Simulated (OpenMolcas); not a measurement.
**One shape, several levels: BH2F (SMILES BF)**

We compute a comparison of 6 runs (UHF/STO-3G, M06-2X/STO-3G, PBE0/STO-3G, SVWN5/STO-3G, UPBE/STO-3G, r2SCAN/STO-3G) of BH2F. 

The calculation is run with OpenMolcas 26.06.

2 further runs of the same task are left out: 1 for a known fault of the program, 1 set aside as unsound or not needed.

### Step 1. The molecule

BH2F has 4 atoms, charge 0, and is taken as a singlet. As SMILES, `BF`. The B1–H3 distance was set to 2.095 Å, away from the relaxed value. At this shape a bond of the SMILES string is far longer than usual.

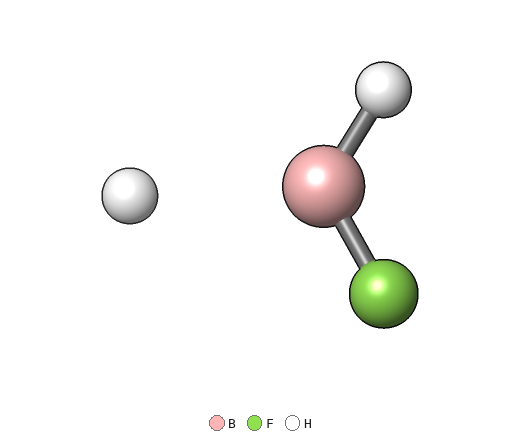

The structure, seen from a chosen angle (boron pink, fluorine green, hydrogen white).

### Step 2. The energy at UHF/STO-3G (run 1)

The input, run.input:

```
&GATEWAY
  BASLIB
  $CurrDir
  BASISSET
  B.STO-3G....
  B1 0.711584 0.479814 -0.193546 angstrom
  End of Basis
  BASISSET
  F.STO-3G....
  F2 1.800084 0.187114 0.487154 angstrom
  End of Basis
  BASISSET
  H.STO-3G....
  H3 -1.012500 -0.649100 0.186200 angstrom
  H4 0.773084 1.373414 -0.988346 angstrom
  End of Basis

&SEWARD

&SCF
  UHF
  THRESHOLDS
  1e-10 1e-07 1e-07 1e-05
  SCRAMBLE
  0.25
  PRORBITALS
  1 1
```

The basis set STO-3G is read from a file made from the Basis Set Exchange's data (not shown).

Command:

```bash
$ export MOLCAS_MEM=1860
$ pymolcas run.input > run.log
```

The program printed:

```text
--- Start Module: gateway ---
[...]
--- Stop Module: gateway /rc=_RC_ALL_IS_WELL_ ---
--- Start Module: seward ---
[...]
      Basis functions           12
--- Stop Module: seward /rc=_RC_ALL_IS_WELL_ ---
--- Start Module: scf ---
[...]
       Convergence after  29 Iterations
[...]
::    Total SCF energy                               -123.4374370808
[...]
      Total spin, S                                     0.4661400116
[...]
      Total electronic charge=   16.000000
      Total            charge=   -0.000000
[...]
      Dipole Moment (debye):
      Origin of the operator (angstrom)=    1.3050    0.2988    0.1972
                   X=  1.8798E-02               Y=  1.2521E-01               Z= -1.0748E-01           Total=  1.6608E-01
      Quadrupole Moment (debye*angstrom):
[...]
--- Stop Module: scf /rc=_RC_ALL_IS_WELL_ ---
[...]
```

It took 2 s on 1 thread of Arm Neoverse V1, shared host; peak memory 0.37 GiB.

### Step 3. A single-point energy at M06-2X/STO-3G (run 2)

The input, run.inp:

```
&GATEWAY
BasLib=$CurrDir
BasisSet
B.STO-3G....
B1 0.711584 0.479814 -0.193546 angstrom
End of Basis
BasisSet
F.STO-3G....
F2 1.800084 0.187114 0.487154 angstrom
End of Basis
BasisSet
H.STO-3G....
H3 -1.012500 -0.649100 0.186200 angstrom
H4 0.773084 1.373414 -0.988346 angstrom
End of Basis
&SEWARD
GridInput
Grid=UltraFine
End of Grid
&SCF
KSDFT=M062X
Thresholds=1e-10 1e-07 1e-07 1e-05
PrOrbitals=1 1
```

The basis set STO-3G is read from a file made from the Basis Set Exchange's data (not shown).

Command:

```bash
$ export MOLCAS_MEM=1860
$ pymolcas run.inp > run.log
```

The program printed:

```text
--- Start Module: gateway ---
[...]
--- Stop Module: gateway /rc=_RC_ALL_IS_WELL_ ---
--- Start Module: seward ---
[...]
      Basis functions           12
--- Stop Module: seward /rc=_RC_ALL_IS_WELL_ ---
--- Start Module: scf ---
[...]
       Convergence after  12 Iterations
[...]
::    Total KS-DFT energy                            -123.9944242018
[...]
      Total spin, S                                     0.0000000000
[...]
      Total electronic charge=   16.000000
      Total            charge=   -0.000000
[...]
      Dipole Moment (debye):
      Origin of the operator (angstrom)=    1.3050    0.2988    0.1972
                   X=  1.0127E+00               Y=  4.3972E-01               Z= -1.8521E-02           Total=  1.1042E+00
      Quadrupole Moment (debye*angstrom):
[...]
--- Stop Module: scf /rc=_RC_ALL_IS_WELL_ ---
[...]
```

It took 4.2 s on 1 thread of Arm Neoverse V1, shared host; peak memory 0.37 GiB.

Runs 3 to 5 aren't shown in full; the table further down has their settings and results.

### Step 4. The energy at r2SCAN/STO-3G (run 6)

The input, run.inp:

```
&GATEWAY
 BASLIB
 $CurrDir
 BASISSET
 B.STO-3G....
 B1 0.711584 0.479814 -0.193546 angstrom
 End of Basis
 BASISSET
 F.STO-3G....
 F2 1.800084 0.187114 0.487154 angstrom
 End of Basis
 BASISSET
 H.STO-3G....
 H3 -1.012500 -0.649100 0.186200 angstrom
 H4 0.773084 1.373414 -0.988346 angstrom
 End of Basis

&SEWARD
 GRIDINPUT
 Grid=UltraFine
 End of Grid

&SCF
 KSDFT
 2
 1.0 MGGA_X_R2SCAN
 1.0 MGGA_C_R2SCAN
 THRESHOLDS
 1e-10 1e-07 1e-07 1e-05
 PRORBITALS
 1 1
```

The basis set STO-3G is read from a file made from the Basis Set Exchange's data (not shown).

Command:

```bash
$ export MOLCAS_MEM=1860
$ pymolcas run.inp > run.log
```

The program printed:

```text
--- Start Module: gateway ---
[...]
--- Stop Module: gateway /rc=_RC_ALL_IS_WELL_ ---
--- Start Module: seward ---
[...]
      Basis functions           12
--- Stop Module: seward /rc=_RC_ALL_IS_WELL_ ---
--- Start Module: scf ---
[...]
       Convergence after  16 Iterations
[...]
::    Total KS-DFT energy                            -123.9643637615
[...]
      Total spin, S                                     0.0000000000
[...]
      Total electronic charge=   16.000000
      Total            charge=   -0.000000
[...]
      Dipole Moment (debye):
      Origin of the operator (angstrom)=    1.3050    0.2988    0.1972
                   X=  1.2615E+00               Y=  4.6195E-01               Z=  5.5451E-02           Total=  1.3445E+00
      Quadrupole Moment (debye*angstrom):
[...]
--- Stop Module: scf /rc=_RC_ALL_IS_WELL_ ---
[...]
```

Run time: 5.1 s. Hardware: 1 thread of Arm Neoverse V1, shared host; peak memory 0.37 GiB.

### Step 5. The series

```
run          level  scramble  integration grid  energy (Eh)  dipole moment (D)  HOMO energy (eV)  LUMO energy (eV)  wall time
  1     UHF/STO-3G      0.25                 –  -123.437437               0.17             -7.78              7.19        2 s
  2  M06-2X/STO-3G         –         UltraFine  -123.994424               1.10             -5.63              3.42      4.2 s
  3    PBE0/STO-3G         –         UltraFine  -123.881588               1.19             -4.49              2.21      3.9 s
  4   SVWN5/STO-3G         –         UltraFine  -123.049519               1.30             -3.07              0.88      3.9 s
  5    UPBE/STO-3G      0.25         UltraFine  -123.873384               1.42             -3.25              0.91      6.6 s
  6  r2SCAN/STO-3G         –         UltraFine  -123.964364               1.34             -3.58              1.31      5.1 s
```

### Step 6. Results

| quantity | value |
| --- | --- |
| run 6: total energy | -123.96436 Eh |
| run 6: dipole moment | 1.34 D |
| run 6: HOMO energy | -3.58 eV |
| run 6: LUMO energy | 1.31 eV |
| run 6: HOMO–LUMO gap | 4.89 eV |

In words: The dipole moment (its size) runs from 0.17 D (UHF/STO-3G) to 1.42 D (UPBE/STO-3G). The HOMO–LUMO gap runs from 3.95 eV (SVWN5/STO-3G) to 14.98 eV (UHF/STO-3G). Totals of different functionals can't be ranked against each other. In runs 1, 2, 3, 4, 5, 6 the basis is minimal, so the values are rough. Spin contamination of the reference: run 1 ⟨S²⟩ = 0.68. Where it is this large, the reference is a mixture of spin states, and values that rest on it are in doubt. All runs together took 26 s, the longest 6.6 s.
